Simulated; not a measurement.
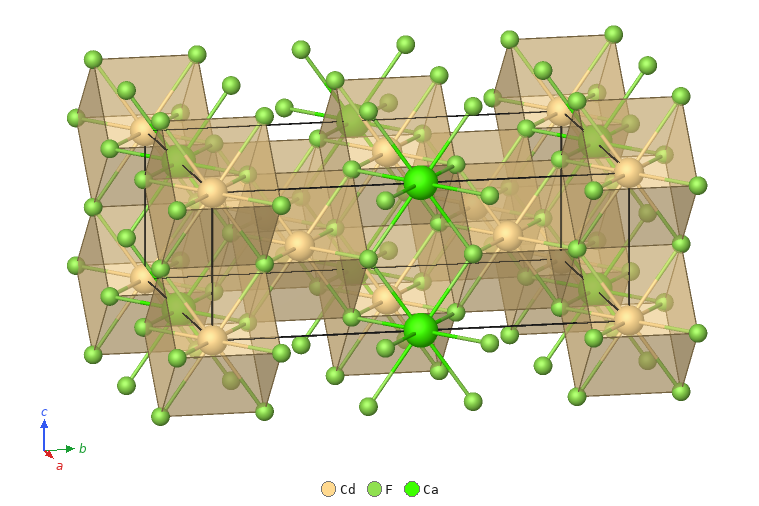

Crystal structure, polyhedral style, seen slightly off an axis. The parallelepiped is the conventional unit cell. A few atoms beyond the faces are included.

CaCd₃F₈, space group Cmmm (No. 65), a = 7.643 Å, b = 10.804 Å, c = 3.817 Å, α = 90.00°, β = 90.00°, γ = 90.00°. Starting structure: a structure type filled with these elements by a generator (whether the compound takes this form wasn't checked). Earlier steps of the study may have refined or changed the cell and positions. It went into a calculation with the program.

This one geometry was computed with an electronic-structure code (DFT, plane waves, PAW) at five levels of theory: r2SCAN, HSE06, PBE0, PBE and PBE with spin-orbit coupling. It was relaxed beforehand with r2SCAN.

Q: Which level gives the highest pressure at this volume, and what does that say about its equilibrium volume?

A: Highest: PBE (4.9 GPa) and PBE with spin-orbit coupling (4.9 GPa), which points to the largest equilibrium volume. Lowest, with the smallest volume: r2SCAN (0.0 GPa). Levels within 0.5 GPa of each other can't be told apart.

Q: How does the band gap change with the level of theory?

A: PBE with spin-orbit coupling: a gap of 3.67 eV, indirect; PBE: a gap of 3.67 eV, indirect; r2SCAN: a gap of 4.35 eV, indirect; HSE06: a gap of 5.76 eV, indirect; PBE0: a gap of 6.51 eV, indirect.

Q: Collect the results in a table.

A:
| level | cutoff (eV) | k-mesh of the run's cell | gap (eV) | pressure (GPa) |
| --- | --- | --- | --- | --- |
| r2SCAN | 500 | 4×4×6 | 4.35 | 0.0 |
| HSE06 | 420 | 2×2×4 | 5.76 | 1.7 |
| PBE0 | 420 | 2×2×4 | 6.51 | 1.4 |
| PBE | 420 | 4×4×6 | 3.67 | 4.9 |
| PBE with spin-orbit coupling | 420 | 4×4×6 | 3.67 | 4.9 |

Gaps are taken on the k-mesh, the band path or extra points of each run.

Timing: 5 timed runs behind this (inputs of 12 atoms) took 18 to 84 s of wall time each (median 36 s), on one NVIDIA H100 GPU, with 2 threads of AMD EPYC 7R13 (Zen 3). Of these: PBE band structure, 18 s; r2SCAN single point, 22 s; PBE0 single point, 39 s; HSE06 single point, 84 s. The times give a sense of scale, and aren't a controlled comparison. The hosts were shared, so the times are rough. The program was a development build.
